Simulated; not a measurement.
**Preparing MgF2 (P4_2/mnm) as a host crystal**

Aim: the runs on the perfect crystal MgF2 (P4_2/mnm) that a defect calculation needs first.

Method: plane-wave PAW DFT, PBEsol; single point of the host's primitive cell on a dense mesh, in the first sound run; inputs show where later runs differ.

The structure was built from a prototype and need not be the compound's stable phase.

## Step 1: The structure

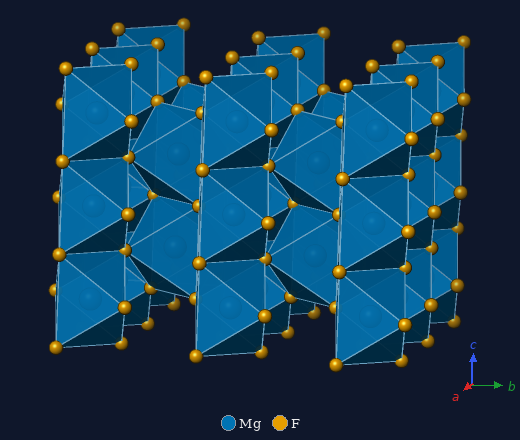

The cell as given, slightly off an axis (magnesium blue, fluorine orange). 2×2×2 cells are drawn. Some periodic images of atoms are drawn too.

## Step 2: Primitive cell on a dense mesh

A dense mesh gives the host's converged energy, against which the supercell's sampling is tested.

Input file dense/input.yaml:

```yaml
crystal:
  lattice:
    - [4.6385155, 0.0, 0.0]
    - [0.0, 4.6385155, 0.0]
    - [0.0, 0.0, 3.0623508]
  atoms:
    - { symbol: Mg, position: [0.0, 0.0, 0.0] }
    - { symbol: Mg, position: [0.5, 0.5, 0.5] }
    - { symbol: F, position: [0.3033804, 0.3033804, 0.0] }
    - { symbol: F, position: [0.6966196, 0.6966196, 0.0] }
    - { symbol: F, position: [0.1966196, 0.8033804, 0.5] }
    - { symbol: F, position: [0.8033804, 0.1966196, 0.5] }
basis:
  ecutwfc: 420
  xc_grid: 2
hamiltonian:
  xc: pbesol
kpoints:
  mp_grid: { grid: [6, 6, 9] }
scf:
  occupations: { method: fermi_dirac, width: 0.01 }
  max_iter: 80
```

The run is started by

```
> dft run input.yaml --threads 4 --pin off --max-ram 7536MiB --backend cpu --events-out ev --progress --plain --runs-dir out
```

Numbers of over 12 decimals in the logs are rounded to 6 here.

Output:

```text
Engine: dft, aarch64-unknown-linux-gnu
Pseudopotentials: kind: paw
Pseudopotential: Mg, paw, valence charge 10, recommended cutoff 420 eV (normal), Mg.paw
Pseudopotential: F, paw, valence charge 7, recommended cutoff 420 eV (normal), F.paw
Functional definition: PBEsol
  exchange = pbesol_x
  correlation = pbesol_c
Crystal: 6 atoms, lattice volume = 65.889 Å³
Basis set: ecut = 420 eV, 1259 PW (Γ), exchange–correlation on 64×64×48 points (8 copies of the dense FFT grid, shifted against one another)
Bands: 30, of which v1, the nominal top of the filled ones, is band 24 counted from 1 (23 counted from 0)
Symmetry: 16 space group operations
Space group: P42/mnm (ITA 136), of the structure as read, at distance tolerance 4.0e-5 Å
k-points: 50 of 324
Non-local potential: Mg, projectors of the file, l = 0: 3, l = 1: 2, l = 2: 1
Non-local potential: F, projectors of the file, l = 0: 2, l = 1: 2, l = 2: 1
PAW form: soft (Blöchl's): semilocal exchange-correlation on the pseudo side does not see the compensation charge
PAW frozen core: Mg, regenerated for the run's functional, and the local potential with it (the file was generated under x = pbe(κ = 0.804, μ = 0.219515), c = pbe(β = 0.066725))
PAW frozen core: F, regenerated for the run's functional, and the local potential with it (the file was generated under x = pbe(κ = 0.804, μ = 0.219515), c = pbe(β = 0.066725))
PAW one-centre angular grid: Mg, 110 points (default); XC on 64 Gauss nodes
PAW one-centre angular grid: F, 110 points (default); XC on 64 Gauss nodes
Initial density: superposition of atomic densities (neutral atoms: chi_scale 0, normalization atom), corrected by the library's trained network
Initial wavefunctions: pseudopotential atomic-orbital guess
Functional: x = pbesol(κ = 0.804, μ = 0.123457), c = pbesol(β = 0.046)
SCF iter   1: F=—  HF=-7035.918955 eV  |F-HF|=—  |Δ(HF+E_count)|=         —  Δρ=1.45e-2  dr2=8.30e-2  ethr=1.77e-3  ⟨swp⟩=6.2  Hψ=6900  notcnv=0
preconditioner: auto → Resta (q_TF=auto, 2.588 Å⁻¹)  ε∞=2.8  [insulator: Δε(μ)=6.733 eV  Ē_g=19.326 eV  σ=0.010 eV  W_gap=1.00  n_scr=18 (ndim 8)  ℏωp=25.9 eV  f_vac=0.094  D(μ)=0.00/eV (n_scr^D=0)  ε∞_Penn≈2.8]
SCF iter   2: F=—  HF=-7035.892250 eV  |F-HF|=—  |Δ(HF+E_count)|=   2.67e-2  Δρ=2.00e-3  dr2=7.93e-4  ethr=1.73e-4  ⟨swp⟩=2.1  Hψ=2784  notcnv=0  defer=90
SCF iter   3: F=—  HF=-7035.892165 eV  |F-HF|=—  |Δ(HF+E_count)|=   8.49e-5  Δρ=8.00e-4  dr2=2.51e-4  ethr=1.65e-6  ⟨swp⟩=2.0  Hψ=2702  notcnv=0  defer=40
automatic band count: iteration 3 solves 29 bands in place of 30: the levels show a gap, and the empty bands left out lie too high to hold charge; the band table lists the bands solved (type scf.n_extra_bands for more)
SCF iter   4: F=—  HF=-7035.892233 eV  |F-HF|=—  |Δ(HF+E_count)|=   6.72e-5  Δρ=2.57e-4  dr2=2.64e-5  ethr=5.22e-7  ⟨swp⟩=1.3  Hψ=1469  notcnv=0  defer=40
SCF iter   5: F=—  HF=-7035.892267 eV  |F-HF|=—  |Δ(HF+E_count)|=   3.44e-5  Δρ=3.59e-5  dr2=6.02e-7  ethr=5.49e-8  ⟨swp⟩=3.1  Hψ=3003  notcnv=0  defer=40
SCF iter   6: F=-7035.892268 eV  HF=-7035.892268 eV  |F-HF|=2.24e-9  |Δ(HF+E_count)|=   5.15e-7  Δρ=4.63e-6  dr2=1.28e-8  ethr=2.08e-10  ⟨swp⟩=3.0  Hψ=3231  notcnv=0
SCF 1 converged in 6 iterations: F = -7035.892268 eV  dr2 = 1.28e-8
  greatest PAW one-centre occupation: 1.000 electrons in one spin orbital (limit 2), on the Mg atom at site 1 (counted from 0), in its partial waves of l = 0
SCF converged after 6 iterations
Free energy (F): -7035.892268 eV
Harris-Foulkes:  -7035.892268 eV  (|F-HF|=2.24e-9)
Internal energy: -7035.892268 eV  (E = F + TS)
E sigma→0 (E₀):  -7035.892268 eV
Fermi energy:    5.703054 eV
--- Per-component energies (eV) ---
  E_band       = -822.297863
  E_kinetic    = 984.005162
  E_local      = -5319.166808  (includes V_loc(G=0)·N_el)
  E_nonlocal   = 486.675023
  E_hartree    = 1913.513870
  E_xc         = -374.660116
  E_vxc        = -483.742466  (∫ρ·V_xc dr)
  E_paw        = -1337.812745  (= ΣΔE_a)
  E_vpaw       = -317.106610  (= ΣTr[D̂ρ^β])
  E_aug_tail   = 0.008249  (compensation charges beyond the density's cutoff)
  E_ewald      = -3388.742397
  E_core_change = 0.287495  (= ΣΔE_core)
  E_smearing   = -0.000000  (= −TS)
  E_closure    = -0.000000  (closes the sum)
  Σ components = -7035.892268   (vs F -7035.892268, Δ=0.00e0)
```

Wall time 0.87 s (4 threads of Arm Neoverse V2, shared host); peak memory 0.36 GiB.

In the SCF lines HF is the Harris–Foulkes energy and dr2 the Hartree energy of the density residual, in eV; the loop may stop once dr2 is under the threshold and the program's other checks hold. Hψ counts applications of the Hamiltonian.

## Step 3: Self-consistent run

This step: plane-wave PAW DFT, PBEsol; single point of the defect-free supercell, a test of its k-points.

System of this step: MgF2 (P4_2/mnm). Symmetry: P4_2/mnm, No. 136, tetragonal system. The conventional cell has a = 4.639 Å, b = 4.639 Å, c = 3.062 Å, α = 90.00°, β = 90.00°, γ = 90.00°. Nearest to Mg lie 6 F at 1.99 to 2.00 Å. Nearest to F lie 3 Mg at 1.99 to 2.00 Å. Farther neighbours and most contacts between anions are not listed.

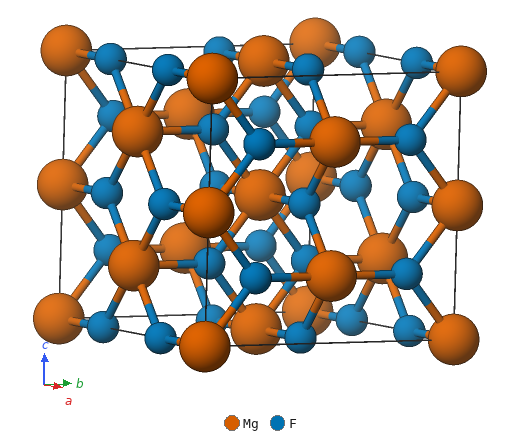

The cell of this step (magnesium orange, fluorine blue). Some periodic images of atoms are drawn too.

Input file pristine.sampling/input.yaml:

```yaml
crystal:
  lattice:
    - [4.6385155, 4.6385155, 0.0]
    - [-4.6385155, 4.6385155, 0.0]
    - [0.0, 0.0, 6.1247016]
  atoms:
    - { symbol: Mg, position: [0.0, 0.0, 0.0] }
    - { symbol: Mg, position: [0.5, 0.5, 0.0] }
    - { symbol: Mg, position: [0.0, 0.5, 0.25] }
    - { symbol: Mg, position: [0.5, 0.0, 0.25] }
    - { symbol: F, position: [0.3033804, 0.0, 0.0] }
    - { symbol: F, position: [0.8033804, 0.5, 0.0] }
    - { symbol: F, position: [0.1966196, 0.5, 0.0] }
    - { symbol: F, position: [0.6966196, 0.0, 0.0] }
    - { symbol: F, position: [0.0, 0.8033804, 0.25] }
    - { symbol: F, position: [0.5, 0.3033804, 0.25] }
    - { symbol: F, position: [0.0, 0.1966196, 0.25] }
    - { symbol: F, position: [0.5, 0.6966196, 0.25] }
    - { symbol: Mg, position: [0.0, 0.0, 0.5] }
    - { symbol: Mg, position: [0.5, 0.5, 0.5] }
    - { symbol: Mg, position: [0.0, 0.5, 0.75] }
    - { symbol: Mg, position: [0.5, 0.0, 0.75] }
    - { symbol: F, position: [0.3033804, 0.0, 0.5] }
    - { symbol: F, position: [0.8033804, 0.5, 0.5] }
    - { symbol: F, position: [0.1966196, 0.5, 0.5] }
    - { symbol: F, position: [0.6966196, 0.0, 0.5] }
    - { symbol: F, position: [0.0, 0.8033804, 0.75] }
    - { symbol: F, position: [0.5, 0.3033804, 0.75] }
    - { symbol: F, position: [0.0, 0.1966196, 0.75] }
    - { symbol: F, position: [0.5, 0.6966196, 0.75] }
basis:
  ecutwfc: 420
  xc_grid: 2
hamiltonian:
  xc: pbesol
kpoints:
  mp_grid: { grid: [1, 1, 1] }
scf:
  occupations: { method: fermi_dirac, width: 0.01 }
  max_iter: 80
```

Output:

```text
[...]
Crystal: 24 atoms, lattice volume = 263.556 Å³
Basis set: ecut = 420 eV, 5145 PW (Γ), exchange–correlation on 90×90×90 points (8 copies of the dense FFT grid, shifted against one another)
Bands: 120, of which v1, the nominal top of the filled ones, is band 96 counted from 1 (95 counted from 0)
Symmetry: 64 space group operations
[...]
k-points: 1
[...]
SCF iter   1: F=—  HF=-28142.828462 eV  |F-HF|=—  |Δ(HF+E_count)|=         —  Δρ=1.21e-2  dr2=2.15e-1  ethr=1.77e-3  ⟨swp⟩=6.0  Hψ=505  notcnv=0  defer=2
[...]
SCF iter   6: F=-28142.760126 eV  HF=-28142.760126 eV  |F-HF|=5.07e-8  |Δ(HF+E_count)|=   2.98e-6  Δρ=4.90e-6  dr2=8.39e-8  ethr=1.37e-10  ⟨swp⟩=2.0  Hψ=358  notcnv=0
SCF 1 converged in 6 iterations: F = -28142.760126 eV  dr2 = 8.39e-8
[...]
SCF converged after 6 iterations
Free energy (F): -28142.760126 eV
[...]
Internal energy: -28142.760126 eV  (E = F + TS)
E sigma→0 (E₀):  -28142.760126 eV
Fermi energy:    5.739036 eV
[...]
```

Elapsed: 1.1 s, on 4 threads; peak memory 0.36 GiB.

This step gave:

```yaml
energy_over_dense_mesh: 0.03371 eV/atom
```

## Step 4: Defect free supercell relaxed from its symmetric sites

This cell, the one that will hold the defects, is built from the relaxed host. Its coarser k-points can move the atoms a little, so it is relaxed from the symmetric sites, as the reference for the test of stability.

This step: plane-wave PAW DFT, PBEsol; relaxation of the defect-free supercell from its symmetric sites.

pristine.symmetric/input.yaml, as its differences from pristine.sampling/input.yaml of step 3:

```diff
@@ -40 +40,12 @@
   max_iter: 80
+output:
+  forces: true
+relax:
+  f_tol: 0.01
+  max_steps: 60
+  escape_saddle: false
+checkpoint:
+  write: "../pristine.symmetric.run"
+  compress: false
+  write_wavefunctions: false
+  write_every: 100000
```

Output:

```text
[... repeated set-up lines and file paths are left out, and long positions are rounded to six places ...]
[...]
Crystal: 24 atoms, lattice volume = 263.556 Å³
Basis set: ecut = 420 eV, 5145 PW (Γ), exchange–correlation on 90×90×90 points (8 copies of the dense FFT grid, shifted against one another)
Bands: 120, of which v1, the nominal top of the filled ones, is band 96 counted from 1 (95 counted from 0)
[... 1 set-up line as in the run before ...]
[...]
k-points: 1
[...]
SCF iter   1: F=—  HF=-28142.828462 eV  |F-HF|=—  |Δ(HF+E_count)|=         —  Δρ=1.21e-2  dr2=2.15e-1  ethr=1.77e-3  ⟨swp⟩=6.0  Hψ=505  notcnv=0  defer=2
[...]
SCF iter   6: F=-28142.760126 eV  HF=-28142.760126 eV  |F-HF|=5.06e-8  |Δ(HF+E_count)|=   2.98e-6  Δρ=4.90e-6  dr2=8.43e-8  ethr=1.30e-9  ⟨swp⟩=4.0  Hψ=376  notcnv=0
SCF 1 converged in 6 iterations: F = -28142.760126 eV  dr2 = 8.43e-8
[...]
relax step   1: F+E_penalty+E_count = -28142.76012578 eV  Δ(F+E_penalty+E_count) = +0.000e0 eV  max|allowed force component| = 2.173e-2 eV/Å  Δτ_max = 0.0000 Å  (6 SCF iters, dr2 threshold 2.50e-6 eV, accepted)
[... the SCF cycles and remarks between the steps are left out from here to the last step ...]
relax step   2: F+E_penalty+E_count = -28142.76043531 eV  Δ(F+E_penalty+E_count) = -3.095e-4 eV  max|allowed force component| = 1.607e-2 eV/Å  Δτ_max = 0.0007 Å  (3 SCF iters, accepted)
SCF iter   1: F=—  HF=-28142.760779 eV  |F-HF|=—  |Δ(HF+E_count)|=         —  Δρ=2.73e-4  dr2=4.59e-5  ethr=2.46e-7  ⟨swp⟩=5.0  Hψ=237  notcnv=0  defer=15
[...]
SCF iter   4: F=-28142.760809 eV  HF=-28142.760809 eV  |F-HF|=1.97e-8  |Δ(HF+E_count)|=   1.99e-7  Δρ=8.16e-6  dr2=4.95e-8  ethr=5.21e-11  ⟨swp⟩=3.0  Hψ=425  notcnv=0
SCF 3 converged in 4 iterations: F = -28142.760809 eV  dr2 = 4.95e-8
relax step   3: F+E_penalty+E_count = -28142.76080852 eV  Δ(F+E_penalty+E_count) = -3.732e-4 eV  max|allowed force component| = 5.089e-6 eV/Å  Δτ_max = 0.0021 Å  (4 SCF iters, accepted)
SCF converged after 4 iterations
Free energy (F): -28142.760809 eV
[...]
Internal energy: -28142.760809 eV  (E = F + TS)
E sigma→0 (E₀):  -28142.760809 eV
Fermi energy:    5.738607 eV
[...]
--- Relaxed structure (3 steps of the walk, 3 accepted, 0 SCFs on fresh bases) ---
  F+E_penalty+E_count = -28142.76080852 eV   max|allowed force component| = 5.089e-6 eV/Å
  atoms:
    - { symbol: Mg, position: [0, 0, 0] }
    - { symbol: Mg, position: [0.5, 0.5, 0] }
    - { symbol: Mg, position: [0.0, 0.5, 0.250000] }
    - { symbol: Mg, position: [0.5, 0.0, 0.250000] }
    - { symbol: F, position: [0.303804, 0.0, 0] }
    - { symbol: F, position: [0.803804, 0.5, 0] }
    - { symbol: F, position: [0.196196, 0.500000, 0] }
    - { symbol: F, position: [0.696196, 0.0, 0] }
    - { symbol: F, position: [0.0, 0.803804, 0.250000] }
    - { symbol: F, position: [0.5, 0.303804, 0.250000] }
    - { symbol: F, position: [0.0, 0.196196, 0.250000] }
    - { symbol: F, position: [0.500000, 0.696196, 0.250000] }
    - { symbol: Mg, position: [0, 0, 0.500000] }
    - { symbol: Mg, position: [0.5, 0.5, 0.500000] }
    - { symbol: Mg, position: [0.0, 0.5, 0.750000] }
    - { symbol: Mg, position: [0.5, 0.0, 0.750000] }
    - { symbol: F, position: [0.303804, 0.0, 0.500000] }
    - { symbol: F, position: [0.803804, 0.5, 0.500000] }
    - { symbol: F, position: [0.196196, 0.500000, 0.500000] }
    - { symbol: F, position: [0.696196, 0.0, 0.500000] }
    - { symbol: F, position: [0.0, 0.803804, 0.750000] }
    - { symbol: F, position: [0.5, 0.303804, 0.750000] }
    - { symbol: F, position: [0.0, 0.196196, 0.750000] }
    - { symbol: F, position: [0.500000, 0.696196, 0.750000] }
```

Wall time 2 s (4 threads); peak memory 0.38 GiB; 5.3 s of CPU time.

No atom moved by 0.005 Å in the relaxation.

## Step 5: Defect free supercell relaxed from displaced atoms

This step: plane-wave PAW DFT, PBEsol; relaxation of the defect-free supercell from random displacements, a test of the host's stability.

pristine.rattled/input.yaml, as its differences from pristine.symmetric/input.yaml of step 4:

```diff
@@ -44,6 +44,6 @@
   f_tol: 0.01
-  max_steps: 60
-  escape_saddle: false
+  max_steps: 120
+  random_displacement: { amplitude: 0.08, seed: 57 }
 checkpoint:
-  write: "../pristine.symmetric.run"
+  write: "../pristine.rattled.run"
   compress: false
```

Output:

```text
[...]
Crystal: 24 atoms, lattice volume = 263.556 Å³
Basis set: ecut = 420 eV, 5145 PW (Γ), exchange–correlation on 90×90×90 points (8 copies of the dense FFT grid, shifted against one another)
Bands: 120, of which v1, the nominal top of the filled ones, is band 96 counted from 1 (95 counted from 0)
Symmetry: 1 space group operations
k-points: 1
[...]
SCF iter   1: F=—  HF=-28142.178475 eV  |F-HF|=—  |Δ(HF+E_count)|=         —  Δρ=1.21e-2  dr2=2.13e-1  ethr=1.77e-3  ⟨swp⟩=6.0  Hψ=510  notcnv=0  defer=1
[...]
SCF iter   6: F=-28142.111192 eV  HF=-28142.111192 eV  |F-HF|=1.12e-7  |Δ(HF+E_count)|=   2.54e-6  Δρ=1.94e-5  dr2=9.66e-7  ethr=1.30e-9  ⟨swp⟩=4.0  Hψ=380  notcnv=0
SCF 1 converged in 6 iterations: F = -28142.111192 eV  dr2 = 9.66e-7
[...]
relax step   1: F+E_penalty+E_count = -28142.11119163 eV  Δ(F+E_penalty+E_count) = +0.000e0 eV  max|allowed force component| = 1.241e0 eV/Å  Δτ_max = 0.0000 Å  (6 SCF iters, dr2 threshold 2.50e-6 eV, accepted)
[...]
relax step   2: F+E_penalty+E_count = -28142.45843265 eV  Δ(F+E_penalty+E_count) = -3.472e-1 eV  max|allowed force component| = 8.180e-1 eV/Å  Δτ_max = 0.0480 Å  (5 SCF iters, dr2 threshold 9.62e-5 eV, accepted)
relax step   3: F+E_penalty+E_count = -28142.76063380 eV  Δ(F+E_penalty+E_count) = -3.022e-1 eV  max|allowed force component| = 1.454e-2 eV/Å  Δτ_max = 0.0815 Å  (6 SCF iters, dr2 threshold 4.18e-5 eV, accepted)
relax step   4: F+E_penalty+E_count = -28142.76063508 eV  Δ(F+E_penalty+E_count) = -1.280e-6 eV  max|allowed force component| = 1.415e-2 eV/Å  Δτ_max = 0.0000 Å  (4 SCF iters, accepted)
SCF iter   1: F=—  HF=-28142.760949 eV  |F-HF|=—  |Δ(HF+E_count)|=         —  Δρ=7.51e-4  dr2=6.28e-4  ethr=5.51e-6  ⟨swp⟩=6.0  Hψ=218  notcnv=0  defer=15
[...]
SCF iter   6: F=-28142.760807 eV  HF=-28142.760807 eV  |F-HF|=1.62e-8  |Δ(HF+E_count)|=   4.38e-8  Δρ=3.70e-6  dr2=2.20e-8  ethr=5.21e-11  ⟨swp⟩=4.0  Hψ=366  notcnv=0
SCF 5 converged in 6 iterations: F = -28142.760807 eV  dr2 = 2.20e-8
relax step   5: F+E_penalty+E_count = -28142.76080699 eV  Δ(F+E_penalty+E_count) = -1.719e-4 eV  max|allowed force component| = 5.685e-4 eV/Å  Δτ_max = 0.0052 Å  (6 SCF iters, accepted)
SCF converged after 6 iterations
Free energy (F): -28142.760807 eV
[...]
Internal energy: -28142.760807 eV  (E = F + TS)
E sigma→0 (E₀):  -28142.760807 eV
Fermi energy:    5.738621 eV
[...]
--- Forces (eV/Å), atoms counted from 1 ---
  atom   1  Mg    -0.00026895     0.00014909    -0.00003217
  atom   2  Mg     0.00042647    -0.00011078     0.00005245
  atom   3  Mg     0.00016590     0.00019232     0.00007378
  atom   4  Mg    -0.00017339    -0.00017115     0.00021097
  atom   5  F     -0.00031193     0.00032880    -0.00001441
  atom   6  F      0.00014134    -0.00000497    -0.00010952
  atom   7  F      0.00030062    -0.00021445     0.00000365
  atom   8  F     -0.00029218     0.00003188     0.00003912
  atom   9  F     -0.00000255     0.00011939    -0.00030939
  atom  10  F      0.00015849     0.00015199     0.00013075
  atom  11  F     -0.00009032    -0.00008774     0.00015259
  atom  12  F     -0.00011316    -0.00017517    -0.00015484
  atom  13  Mg     0.00015391    -0.00027312    -0.00002239
  atom  14  Mg    -0.00009127     0.00028346     0.00003245
  atom  15  Mg     0.00011322     0.00008233    -0.00003282
  atom  16  Mg     0.00005997    -0.00004842     0.00023247
  atom  17  F      0.00011488    -0.00025027     0.00006830
  atom  18  F     -0.00017904     0.00056867    -0.00006578
  atom  19  F      0.00000450     0.00007925    -0.00008608
  atom  20  F      0.00015900    -0.00041293     0.00000201
  atom  21  F     -0.00002125     0.00007409     0.00009596
  atom  22  F      0.00001751     0.00003988    -0.00031418
  atom  23  F     -0.00010857    -0.00011897    -0.00027311
  atom  24  F     -0.00015587    -0.00022854     0.00033141
  max |Σ_I F_I| component: 1.12e-5 eV/Å
--- Relaxed structure (5 steps of the walk, 5 accepted, 0 SCFs on fresh bases) ---
  F+E_penalty+E_count = -28142.76080699 eV   max|allowed force component| = 5.685e-4 eV/Å
  atoms:
    - { symbol: Mg, position: [0.001708, -0.000233, 0.003968] }
    - { symbol: Mg, position: [0.501668, 0.499875, 0.003960] }
    - { symbol: Mg, position: [0.001666, 0.499815, 0.253967] }
    - { symbol: Mg, position: [0.501713, -0.000177, 0.253952] }
    - { symbol: F, position: [0.305508, -0.000296, 0.003959] }
    - { symbol: F, position: [0.805474, 0.499829, 0.003969] }
    - { symbol: F, position: [0.197868, 0.499929, 0.003967] }
    - { symbol: F, position: [0.697904, -0.000197, 0.003954] }
    - { symbol: F, position: [0.001646, 0.803618, 0.254014] }
    - { symbol: F, position: [0.501627, 0.303627, 0.253916] }
    - { symbol: F, position: [0.001742, 0.196013, 0.253923] }
    - { symbol: F, position: [0.501738, 0.696020, 0.254004] }
    - { symbol: Mg, position: [0.001709, -0.000134, 0.503968] }
    - { symbol: Mg, position: [0.501668, 0.499773, 0.503960] }
    - { symbol: Mg, position: [0.001668, 0.499816, 0.753968] }
    - { symbol: Mg, position: [0.501703, -0.000175, 0.753952] }
    - { symbol: F, position: [0.305510, -0.000158, 0.503953] }
    - { symbol: F, position: [0.805472, 0.499697, 0.503969] }
    - { symbol: F, position: [0.197867, 0.499812, 0.503968] }
    - { symbol: F, position: [0.697904, -6.614795381298944e-5, 0.503958] }
    - { symbol: F, position: [0.001652, 0.803619, 0.753924] }
    - { symbol: F, position: [0.501635, 0.303627, 0.754009] }
    - { symbol: F, position: [0.001749, 0.196013, 0.754013] }
    - { symbol: F, position: [0.501738, 0.696021, 0.753911] }
```

Elapsed: 3 s, on 4 threads; peak memory 0.38 GiB; 10 s of CPU time.

The steps of the relaxation:

```csv
step,energy less that of the first step (eV),largest force component (eV/Å)
1,0.0000,1.2405
2,-0.3472,0.8180
3,-0.6494,0.0145
4,-0.6494,0.0142
5,-0.6496,0.0006
```

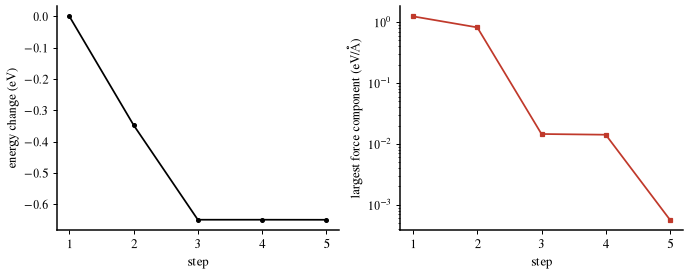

Energy and largest force along the relaxation.

The relaxation ends 27 meV an atom lower than the displaced start, with a largest force component of 5.7e-4 eV/Å.

## Step 6: Outcome

| Quantity | Value |
| --- | --- |
| supercell relaxed in its symmetry less the displaced and relaxed one | 0.000 eV |
| energy an atom at the zone centre alone less that on the dense mesh | 0.034 eV |

Step 5: The energy fell by 0.650 eV from the randomly displaced start; the atoms end within 0.005 Å of the sites as typed, once the mean shift is taken out. The displaced cell ends within 0.01 eV of the symmetric one relaxed in its symmetry, so no lower structure shows in this supercell. All at zero temperature.

[Logs are printed without paths, hosts, clocks, repeated set-up lines and the standing remarks that a program may print on its own settings, such as how far it seeks lower states.]

[Hosts, paths, dates, database ids (printed as entryN), source tags and the programs' standing remarks are cut or masked in the printed files.]

[Runs of the host that timed out are not shown.]

[For some hosts the program warned that the k-mesh of the response run may be too coarse for force constants and the static dielectric constant; such warnings are not always shown.]
